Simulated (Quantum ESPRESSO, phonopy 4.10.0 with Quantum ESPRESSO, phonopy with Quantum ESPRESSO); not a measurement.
# C, 4 layers: zone-centre modes from displaced atoms

Is this structure of C, 4 layers stable at the zone centre?

Main program and level: Quantum ESPRESSO 7.5; DFT PBEsol+D3, plane waves, GBRV ultrasoft pseudopotentials (first level).

## (1) The starting structure

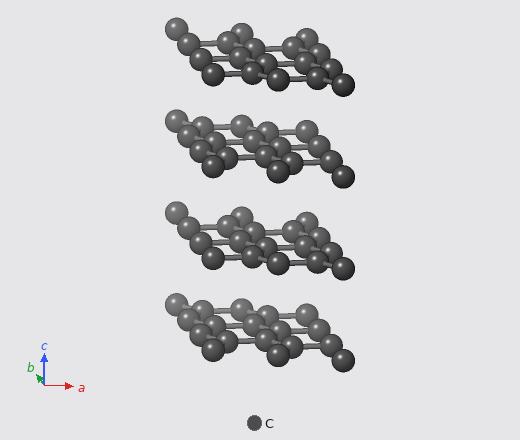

The starting structure, seen slightly off an axis (carbon dark grey). 2×3×1 cells are drawn. Bonds to atoms that aren't drawn are left out. Some periodic images of atoms are drawn too.

The cell holds 8 atoms: 8 C. Its edges and angles: a = 2.460 Å, b = 2.460 Å, c = 25.050 Å, α = 90.0°, β = 90.0°, γ = 120.0°. Vacuum lies along c.

As a file:

```cif
data_structure
_symmetry_space_group_name_H-M 'P 1'
_symmetry_Int_Tables_number 1
_cell_length_a 2.4600
_cell_length_b 2.4600
_cell_length_c 25.0500
_cell_angle_alpha 90.000
_cell_angle_beta 90.000
_cell_angle_gamma 120.000
_cell_volume 131.28
loop_
_atom_site_label
_atom_site_type_symbol
_atom_site_fract_x
_atom_site_fract_y
_atom_site_fract_z
_atom_site_occupancy
C1 C 0.00000 0.00000 0.29940 1
C2 C 0.33333 0.66667 0.29940 1
C3 C 0.00000 0.00000 0.43313 1
C4 C 0.66667 0.33333 0.43313 1
C5 C 0.00000 0.00000 0.56687 1
C6 C 0.33333 0.66667 0.56687 1
C7 C 0.00000 0.00000 0.70060 1
C8 C 0.66667 0.33333 0.70060 1
```

## (2) Relaxing the cell, Quantum ESPRESSO PBEsol+D3

A level has its own equilibrium cell, which is sought here; levels that aren't relaxed below take the first one's cell. Plane waves with GBRV ultrasoft potentials: the basis doesn't move with the atoms and converges with the cutoff.

The input, relax.py:

```python
import os
import numpy as np
from ase.io import read, write
from ase.calculators.espresso import Espresso, EspressoProfile
from ase.constraints import FixSymmetry
from ase.optimize import BFGS
from ase.filters import FrechetCellFilter

def calculator(label):
    return Espresso(profile=EspressoProfile(command='mpirun -n 4 pw.x -nk 4', pseudo_dir=os.path.abspath('pseudo')), directory=label,
                    pseudopotentials={'C': 'C.upf'}, kpts=(12, 12, 1),
                    input_data=dict(ecutwfc=61.0, ecutrho=366.0, occupations='smearing', smearing='fd', degauss=0.00735, conv_thr=1e-10,
                                    mixing_beta=0.7, electron_maxstep=200, tprnfor=True, tstress=True, vdw_corr='dft-d3', dftd3_version=3))

atoms = read('POSCAR')
atoms.set_constraint(FixSymmetry(atoms, symprec=1e-3))
atoms.calc = calculator('relax')
opt = BFGS(FrechetCellFilter(atoms, mask=[1, 1, 0, 0, 0, 1]), trajectory='relax.traj')
if not opt.run(fmax=0.002, steps=80):
    raise RuntimeError('relaxation not converged')
print('cell', atoms.cell.cellpar().round(4), 'volume per atom', round(atoms.get_volume() / len(atoms), 4))
```

The input, POSCAR:

```
C 
 1.0000000000000000
     1.2300000000000000   -2.1304224933097191    0.0000000000000000
     1.2300000000000000    2.1304224933097191    0.0000000000000000
     0.0000000000000000    0.0000000000000000   25.0500000000000007
 C  
   8
Direct
 -0.0000000000000000  0.0000000000000000  0.2994011976047904
  0.3333333333333333  0.6666666666666666  0.2994011976047904
 -0.0000000000000000  0.0000000000000000  0.4331337325349301
  0.6666666666666667  0.3333333333333334  0.4331337325349301
 -0.0000000000000000  0.0000000000000000  0.5668662674650699
  0.3333333333333333  0.6666666666666666  0.5668662674650699
 -0.0000000000000000  0.0000000000000000  0.7005988023952097
  0.6666666666666667  0.3333333333333334  0.7005988023952097
```

Launch:

```console
$ python relax.py
```

The program printed:

```text
[banners, grids, parts of the stress and lines that vanish by symmetry left out]
[clock times left out]
Step          Energy          fmax
BFGS:    0    -1249.460236        0.026082
BFGS:    1    -1249.460258        0.022840
BFGS:    2    -1249.460292        0.011864
BFGS:    3    -1249.460295        0.009829
[...]
BFGS:   19    -1249.460397        0.005834
BFGS:   20    -1249.460402        0.001660
cell [  2.4591   2.4591  25.05    90.      90.     120.    ] volume per atom 16.3978
```

It took 6.6 min on 4 MPI ranks of Arm Neoverse V1, shared host; 26 min of CPU time.

Relaxation path:

| step | energy less that of the first step (eV) | largest force (eV/Å) | volume (Å³) |
| --- | --- | --- | --- |
| 1 | 0.0000 | 0.0116 | 131.28 |
| 2 | 0.0000 | 0.0072 | 131.27 |
| 3 | -0.0001 | 0.0119 | 131.21 |
| 4 | -0.0001 | 0.0098 | 131.20 |
| 5 | -0.0001 | 0.0032 | 131.18 |
| 6 | -0.0001 | 0.0031 | 131.18 |
| 7 | -0.0001 | 0.0061 | 131.18 |
| 8 | -0.0001 | 0.0092 | 131.18 |
| 9 | -0.0001 | 0.0133 | 131.19 |
| 10 | -0.0001 | 0.0153 | 131.19 |
| 11 | -0.0001 | 0.0115 | 131.19 |
| 12 | -0.0001 | 0.0045 | 131.19 |
| 13 | -0.0001 | 0.0021 | 131.18 |
| 14 | -0.0001 | 0.0021 | 131.18 |
| 15 | -0.0001 | 0.0025 | 131.18 |
| 16 | -0.0001 | 0.0039 | 131.18 |
| 17 | -0.0001 | 0.0061 | 131.18 |
| 18 | -0.0001 | 0.0084 | 131.18 |
| 19 | -0.0001 | 0.0089 | 131.18 |
| 20 | -0.0002 | 0.0058 | 131.18 |
| 21 | -0.0002 | 0.0017 | 131.18 |

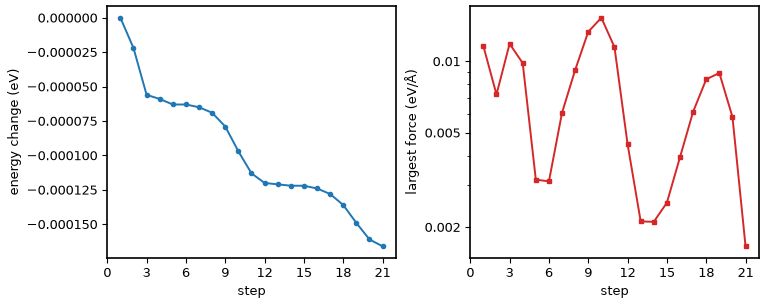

Energy and largest force along the relaxation.

| cell as run | before | after | change |
| --- | --- | --- | --- |
| a (Å) | 2.460 | 2.459 | -0.0 % |
| b (Å) | 2.460 | 2.459 | -0.0 % |

The atoms that moved most (Å, along periodic axes as changes of fractional coordinates times the final cell, across vacuum about the mean position):

| atom | dx | dy | dz | length |
| --- | --- | --- | --- | --- |
| C1 | 0.000 | 0.000 | 0.024 | 0.024 |
| C7 | 0.000 | 0.000 | -0.024 | 0.024 |
| C2 | 0.000 | 0.000 | 0.023 | 0.023 |
| C8 | 0.000 | 0.000 | -0.023 | 0.023 |
| C6 | 0.000 | 0.000 | -0.006 | 0.006 |
| C4 | 0.000 | 0.000 | 0.006 | 0.006 |
| C5 | 0.000 | 0.000 | -0.006 | 0.006 |
| C3 | 0.000 | 0.000 | 0.006 | 0.006 |

Final coordinates:

```
CELL_PARAMETERS angstrom
1.22953 -2.12960 0.00000
1.22953 2.12960 0.00000
0.00000 0.00000 25.05000
ATOMIC_POSITIONS crystal
C 0.00000 0.00000 0.30034
C 0.33333 0.66667 0.30032
C 0.00000 0.00000 0.43336
C 0.66667 0.33333 0.43337
C 0.00000 0.00000 0.56664
C 0.33333 0.66667 0.56663
C 0.00000 0.00000 0.69966
C 0.66667 0.33333 0.69968
```

Worked out from the results:

| Item | Value |
| --- | --- |
| area per atom | 0.655 Å² |

The cutoff is raised for this step, since the stress converges more slowly than the forces and a low one would shrink the cell.

## (3) Forces on displaced atoms, Quantum ESPRESSO PBEsol+D3 (own cell)

At the zone centre all cells move alike, so single atoms of the unit cell are moved, by 0.02 Å along the few directions that symmetry leaves unlike. In this tall cell the chosen directions point almost along c, so the in-plane shifts are only some thousandths of an Å and the in-plane and shear modes carry more noise.

The input, forces.py:

```python
import os
import numpy as np
from ase.io import read, write
from ase.calculators.espresso import Espresso, EspressoProfile
from glob import glob

def calculator(label):
    return Espresso(profile=EspressoProfile(command='mpirun -n 4 pw.x -nk 4', pseudo_dir=os.path.abspath('pseudo')), directory=label,
                    pseudopotentials={'C': 'C.upf'}, kpts=(12, 12, 1),
                    input_data=dict(ecutwfc=45.0, ecutrho=270.0, occupations='smearing', smearing='fd', degauss=0.00735, conv_thr=1e-10,
                                    mixing_beta=0.7, electron_maxstep=200, tprnfor=True, tstress=False, vdw_corr='dft-d3', dftd3_version=3))

forces = []
for name in sorted(glob('POSCAR-*')):
    atoms = read(name, format='vasp')
    atoms.calc = calculator(name.replace('POSCAR', 'disp'))
    forces.append(atoms.get_forces())
    print(name, 'energy', round(atoms.get_potential_energy(), 6), 'eV  largest force', round(float(abs(forces[-1]).max()), 5), 'eV/A', flush=True)
np.save('forces.npy', np.array(forces))
```

The input, POSCAR:

```
C 
 1.0000000000000000
     1.2295279022737602   -2.1296047960617330    0.0000000000000000
     1.2295279022737591    2.1296047960617326    0.0000000000000000
     0.0000000000000000    0.0000000000000000   25.0500000000000007
 C  
   8
Direct
 -0.0000000000000000  0.0000000000000000  0.3003443000000000
  0.3333333333333334  0.6666666666666666  0.3003182000000000
 -0.0000000000000000  0.0000000000000000  0.4333611000000000
  0.6666666666666667  0.3333333333333333  0.4333727000000000
 -0.0000000000000000  0.0000000000000000  0.5666388999999999
  0.3333333333333334  0.6666666666666666  0.5666272999999999
 -0.0000000000000000  0.0000000000000000  0.6996557000000000
  0.6666666666666667  0.3333333333333333  0.6996818000000001
```

The input, displace.py:

```python
import phonopy
from phonopy.interface.calculator import read_crystal_structure, write_supercells_with_displacements

cell, info = read_crystal_structure('POSCAR', interface_mode='vasp')
ph = phonopy.Phonopy(cell, supercell_matrix=[1, 1, 1], primitive_matrix='P')
ph.generate_displacements(distance=0.02)
write_supercells_with_displacements('vasp', ph.supercell, ph.supercells_with_displacements)
ph.save('phonopy_disp.yaml')
print(len(ph.supercells_with_displacements), 'displaced supercells of', len(ph.supercell), 'atoms')
```

Launch:

```console
$ python displace.py
$ python forces.py
```

The program printed:

```text
[banners, grids, parts of the stress and lines that vanish by symmetry left out]
POSCAR-001 energy -1249.442638 eV  largest force 0.33889 eV/A
POSCAR-002 energy -1249.442697 eV  largest force 0.33605 eV/A
[...]
POSCAR-007 energy -1249.442628 eV  largest force 0.3395 eV/A
POSCAR-008 energy -1249.442697 eV  largest force 0.33605 eV/A
```

Run time: 4.2 min. Hardware: 4 MPI ranks.

The largest force component is 0.34 eV/Å. The forces are taken at 45 Ry, well under the cutoff of the relaxation, so they carry a larger basis error.

## (4) Force constants by phonopy, Quantum ESPRESSO PBEsol+D3 (own cell)

Forces over shifts give the constants, symmetry fills in the rest, and the drift of the forces is removed so that the acoustic modes vanish at Γ.

The input, phonons.py:

```python
import numpy as np
import phonopy

ph = phonopy.load('phonopy_disp.yaml', produce_fc=False, is_nac=False)
f = np.load('forces.npy')
ph.forces = f - f.mean(axis=1, keepdims=True)
ph.produce_force_constants()
ph.symmetrize_force_constants()
ph.run_qpoints([[0, 0, 0]])
print('THz', np.round(ph.qpoints.frequencies[0], 3))
ph.set_irreps([0, 0, 0], degeneracy_tolerance=0.05)
ph.show_irreps()
```

Launch:

```console
$ python phonons.py
```

The program printed:

```text
THz [-0.    -0.    -0.     0.419  0.419  0.777  0.777  1.034  1.034  1.346
  2.481  3.162 26.07  26.144 26.242 26.246 46.531 46.531 46.532 46.532
 46.98  46.98  47.016 47.016]

-------------------------------
  Irreducible representations
-------------------------------
q-point: [0. 0. 0.]
Point group: -3m
Point group at q-point: -3m

Original rotation matrices:

     1         2         3         4         5         6
 --------  --------  --------  --------  --------  --------
  1  0  0  -1  0  0   0 -1  0   0  1  0  -1  1  0   1 -1  0
  0  1  0   0 -1  0   1 -1  0  -1  1  0  -1  0  0   1  0  0
  0  0  1   0  0 -1   0  0  1   0  0 -1   0  0  1   0  0 -1

     7         8         9        10        11        12
 --------  --------  --------  --------  --------  --------
  0  1  0   0 -1  0   1 -1  0  -1  1  0  -1  0  0   1  0  0
  1  0  0  -1  0  0   0 -1  0   0  1  0  -1  1  0   1 -1  0
  0  0 -1   0  0  1   0  0 -1   0  0  1   0  0 -1   0  0  1

Transformation matrix:

 1.000  0.000  0.000
 0.000  1.000  0.000
 0.000  0.000  1.000

Rotation matrices after transformation matrix:

     E         i        C3        S6        C3        S6
 --------  --------  --------  --------  --------  --------
  1  0  0  -1  0  0   0 -1  0   0  1  0  -1  1  0   1 -1  0
  0  1  0   0 -1  0   1 -1  0  -1  1  0  -1  0  0   1  0  0
  0  0  1   0  0 -1   0  0  1   0  0 -1   0  0  1   0  0 -1

    C2'       sgd       C2'       sgd       C2'       sgd
 --------  --------  --------  --------  --------  --------
  0  1  0   0 -1  0   1 -1  0  -1  1  0  -1  0  0   1  0  0
  1  0  0  -1  0  0   0 -1  0   0  1  0  -1  1  0   1 -1  0
  0  0 -1   0  0  1   0  0 -1   0  0  1   0  0 -1   0  0  1

Character table:

  1 (  -0.000): Not found. Try adjusting tolerance value in IRREPS.
    ( 3,   0.0) ( 3, 180.0) ( 0,   0.0) ( 0,   0.0) ( 0,   0.0) ( 0,   0.0)
    ( 1, 180.0) ( 1,   0.0) ( 1, 180.0) ( 1,   0.0) ( 1, 180.0) ( 1,   0.0)

  4 (   0.419): Eg
    ( 2,   0.0) ( 2,   0.0) ( 1, 180.0) ( 1, 180.0) ( 1, 180.0) ( 1, 180.0)
    ( 0,   0.0) ( 0,   0.0) ( 0,   0.0) ( 0,   0.0) ( 0,   0.0) ( 0,   0.0)

  6 (   0.777): Eu
    ( 2,   0.0) ( 2, 180.0) ( 1, 180.0) ( 1,   0.0) ( 1, 180.0) ( 1,   0.0)
    ( 0,   0.0) ( 0,   0.0) ( 0,   0.0) ( 0,   0.0) ( 0,   0.0) ( 0,   0.0)

  8 (   1.034): Eg
    ( 2,   0.0) ( 2,   0.0) ( 1, 180.0) ( 1, 180.0) ( 1, 180.0) ( 1, 180.0)
    ( 0,   0.0) ( 0,   0.0) ( 0,   0.0) ( 0,   0.0) ( 0,   0.0) ( 0,   0.0)

 10 (   1.346): A1g
    ( 1,   0.0) ( 1,   0.0) ( 1,   0.0) ( 1,   0.0) ( 1,   0.0) ( 1,   0.0)
    ( 1,   0.0) ( 1,   0.0) ( 1,   0.0) ( 1,   0.0) ( 1,   0.0) ( 1,   0.0)

 11 (   2.481): A2u
    ( 1,   0.0) ( 1, 180.0) ( 1,   0.0) ( 1, 180.0) ( 1,   0.0) ( 1, 180.0)
    ( 1, 180.0) ( 1,   0.0) ( 1, 180.0) ( 1,   0.0) ( 1, 180.0) ( 1,   0.0)

 12 (   3.162): A1g
    ( 1,   0.0) ( 1,   0.0) ( 1,   0.0) ( 1,   0.0) ( 1,   0.0) ( 1,   0.0)
    ( 1,   0.0) ( 1,   0.0) ( 1,   0.0) ( 1,   0.0) ( 1,   0.0) ( 1,   0.0)

 13 (  26.070): A1g
    ( 1,   0.0) ( 1,   0.0) ( 1,   0.0) ( 1,   0.0) ( 1,   0.0) ( 1,   0.0)
    ( 1,   0.0) ( 1,   0.0) ( 1,   0.0) ( 1,   0.0) ( 1,   0.0) ( 1,   0.0)

 14 (  26.144): A2u
    ( 1,   0.0) ( 1, 180.0) ( 1,   0.0) ( 1, 180.0) ( 1,   0.0) ( 1, 180.0)
    ( 1, 180.0) ( 1,   0.0) ( 1, 180.0) ( 1,   0.0) ( 1, 180.0) ( 1,   0.0)

 15 (  26.242): Not found. Try adjusting tolerance value in IRREPS.
    ( 2,   0.0) ( 0,   0.0) ( 2,   0.0) ( 0,   0.0) ( 2,   0.0) ( 0,   0.0)
    ( 0,   0.0) ( 2,   0.0) ( 0,   0.0) ( 2,   0.0) ( 0,   0.0) ( 2,   0.0)

 17 (  46.531): Not found. Try adjusting tolerance value in IRREPS.
    ( 4,   0.0) ( 0,   0.0) ( 2, 180.0) ( 0,   0.0) ( 2, 180.0) ( 0,   0.0)
    ( 0,   0.0) ( 0,   0.0) ( 0,   0.0) ( 0,   0.0) ( 0,   0.0) ( 0,   0.0)

 21 (  46.980): Not found. Try adjusting tolerance value in IRREPS.
    ( 4,   0.0) ( 0,   0.0) ( 2, 180.0) ( 0,   0.0) ( 2, 180.0) ( 0,   0.0)
    ( 0,   0.0) ( 0,   0.0) ( 0,   0.0) ( 0,   0.0) ( 0,   0.0) ( 0,   0.0)
```

Numbers from this step:

| Property | Result |
| --- | --- |
| highest optical zone-centre mode (no LO-TO term) | 1568 cm⁻¹ |
| lowest optical zone-centre mode | 13.99 cm⁻¹ |

No LO-TO term; unit eigenvectors of the mass-weighted matrix. Modes at Γ:

| mode | frequency (cm⁻¹) |
| --- | --- |
| 1 | 0.0 |
| 2 | 0.0 |
| 3 | 0.0 |
| 4 | 14.0 |
| 5 | 14.0 |
| 6 | 25.9 |
| 7 | 25.9 |
| 8 | 34.5 |
| 9 | 34.5 |
| 10 | 44.9 |
| 11 | 82.8 |
| 12 | 105.5 |
| 13 | 869.6 |
| 14 | 872.1 |
| 15 | 875.3 |
| 16 | 875.5 |
| 17 | 1552.1 |
| 18 | 1552.1 |
| 19 | 1552.1 |
| 20 | 1552.1 |
| 21 | 1567.1 |
| 22 | 1567.1 |
| 23 | 1568.3 |
| 24 | 1568.3 |

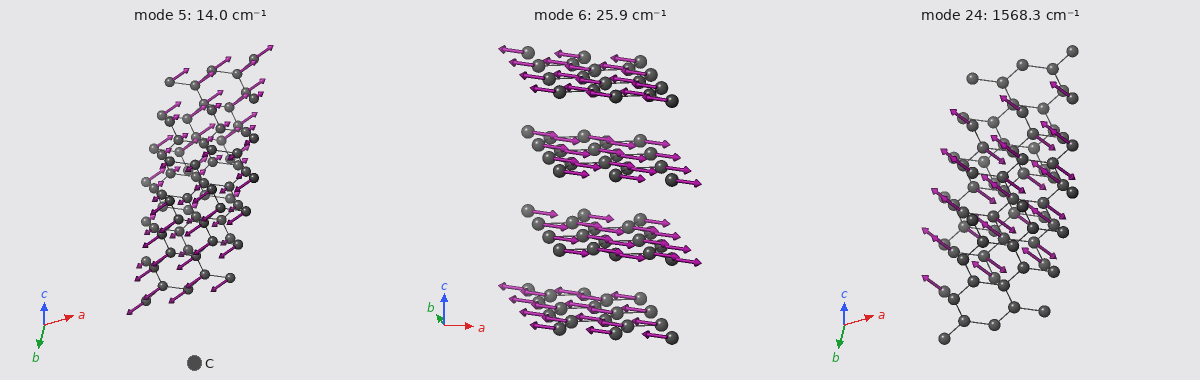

Displacement patterns of modes 5, 6 and 24 at Γ; arrows are exaggerated. Bonds to atoms that aren't drawn are left out. 2×3×1 cells are drawn. Some periodic images of atoms are drawn too.

The lowest optical mode at Γ lies at 14 cm⁻¹. The 9 lowest optical modes, in which whole layers slide or breathe, lie at 14, 26, 34, 45, 83 and 105 cm⁻¹.

## (5) Relaxing the cell, Quantum ESPRESSO LDA

A level has its own equilibrium cell, which is sought here; levels that aren't relaxed below take the first one's cell. Plane waves with JTH PAW potentials: the basis doesn't move with the atoms and converges with the cutoff.

The potential files change with the level, under the same file names as before.

This step: DFT LDA, scalar-relativistic, plane waves, JTH PAW pseudopotentials (Quantum ESPRESSO 7.5).

Edit relax.py of step 2 so:

```diff
@@ -11,4 +11,4 @@
                     pseudopotentials={'C': 'C.upf'}, kpts=(12, 12, 1),
-                    input_data=dict(ecutwfc=61.0, ecutrho=366.0, occupations='smearing', smearing='fd', degauss=0.00735, conv_thr=1e-10,
-                                    mixing_beta=0.7, electron_maxstep=200, tprnfor=True, tstress=True, vdw_corr='dft-d3', dftd3_version=3))
+                    input_data=dict(ecutwfc=68.0, ecutrho=340.0, occupations='smearing', smearing='fd', degauss=0.00735, conv_thr=1e-10,
+                                    mixing_beta=0.7, electron_maxstep=200, tprnfor=True, tstress=True))
```

POSCAR is that of step 3.

Launch:

```console
$ python relax.py
```

The program printed:

```text
[banners, grids, parts of the stress and lines that vanish by symmetry left out]
[clock times left out]
Step          Energy          fmax
BFGS:    0    -1939.824418        0.448149
BFGS:    1    -1939.829872        0.393484
BFGS:    2    -1939.847766        0.005840
BFGS:    3    -1939.847770        0.003722
[...]
BFGS:   18    -1939.847884        0.002975
BFGS:   19    -1939.847891        0.000516
cell [  2.4432   2.4432  25.05    90.      90.     120.    ] volume per atom 16.1865
```

It took 6.3 min on 4 MPI ranks; 25 min of CPU time.

The steps of the relaxation:

| step | energy less that of the first step (eV) | largest force (eV/Å) | volume (Å³) |
| --- | --- | --- | --- |
| 1 | 0.0000 | 0.0039 | 131.18 |
| 2 | -0.0055 | 0.0028 | 130.97 |
| 3 | -0.0233 | 0.0047 | 129.47 |
| 4 | -0.0234 | 0.0037 | 129.49 |
| 5 | -0.0234 | 0.0032 | 129.50 |
| 6 | -0.0234 | 0.0049 | 129.50 |
| 7 | -0.0234 | 0.0066 | 129.50 |
| 8 | -0.0234 | 0.0108 | 129.50 |
| 9 | -0.0234 | 0.0144 | 129.50 |
| 10 | -0.0234 | 0.0151 | 129.49 |
| 11 | -0.0234 | 0.0094 | 129.49 |
| 12 | -0.0234 | 0.0030 | 129.49 |
| 13 | -0.0234 | 0.0024 | 129.49 |
| 14 | -0.0234 | 0.0034 | 129.49 |
| 15 | -0.0234 | 0.0041 | 129.49 |
| 16 | -0.0234 | 0.0081 | 129.49 |
| 17 | -0.0234 | 0.0089 | 129.49 |
| 18 | -0.0235 | 0.0066 | 129.49 |
| 19 | -0.0235 | 0.0030 | 129.49 |
| 20 | -0.0235 | 0.0005 | 129.49 |

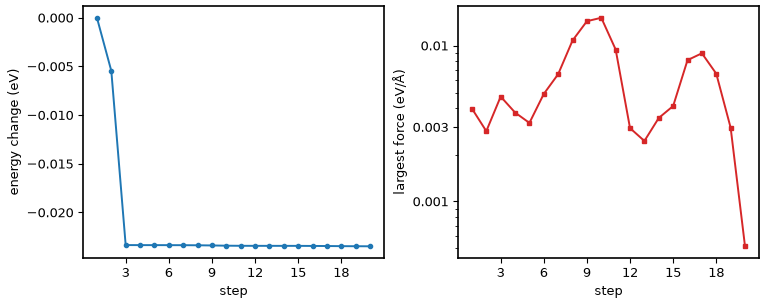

Energy and largest force along the relaxation.

| cell as run | before | after | change |
| --- | --- | --- | --- |
| a (Å) | 2.459 | 2.443 | -0.6 % |
| b (Å) | 2.459 | 2.443 | -0.6 % |

The atoms that moved most (Å, along periodic axes as changes of fractional coordinates times the final cell, across vacuum about the mean position):

| atom | dx | dy | dz | length |
| --- | --- | --- | --- | --- |
| C7 | 0.000 | 0.000 | -0.025 | 0.025 |
| C1 | 0.000 | 0.000 | 0.025 | 0.025 |
| C8 | 0.000 | 0.000 | -0.025 | 0.025 |
| C2 | 0.000 | 0.000 | 0.025 | 0.025 |
| C3 | 0.000 | 0.000 | 0.007 | 0.007 |
| C5 | 0.000 | 0.000 | -0.007 | 0.007 |
| C4 | 0.000 | 0.000 | 0.007 | 0.007 |
| C6 | 0.000 | 0.000 | -0.007 | 0.007 |

Final coordinates:

```cif
data_structure
_symmetry_space_group_name_H-M 'P 1'
_symmetry_Int_Tables_number 1
_cell_length_a 2.4432
_cell_length_b 2.4432
_cell_length_c 25.0500
_cell_angle_alpha 90.000
_cell_angle_beta 90.000
_cell_angle_gamma 120.000
_cell_volume 129.49
loop_
_atom_site_label
_atom_site_type_symbol
_atom_site_fract_x
_atom_site_fract_y
_atom_site_fract_z
_atom_site_occupancy
C1 C 0.00000 0.00000 0.30135 1
C2 C 0.33333 0.66667 0.30132 1
C3 C 0.00000 0.00000 0.43362 1
C4 C 0.66667 0.33333 0.43363 1
C5 C 0.00000 0.00000 0.56638 1
C6 C 0.33333 0.66667 0.56637 1
C7 C 0.00000 0.00000 0.69865 1
C8 C 0.66667 0.33333 0.69868 1
```

Numbers from this step:

| Property | Result |
| --- | --- |
| area per atom | 0.646 Å² |

The cutoff is raised for this step, since the stress converges more slowly than the forces and a low one would shrink the cell.

[end of part 1 of 2]

[Host names and launcher messages were left out of these logs when they were recorded.]

[Logs are printed without paths, hosts, clocks, repeated set-up lines and the standing remarks that a program may print on its own settings, such as how far it seeks lower states.]

[Hosts, paths, dates, database ids (printed as entryN), source tags and the programs' standing remarks are cut or masked in the printed files.]
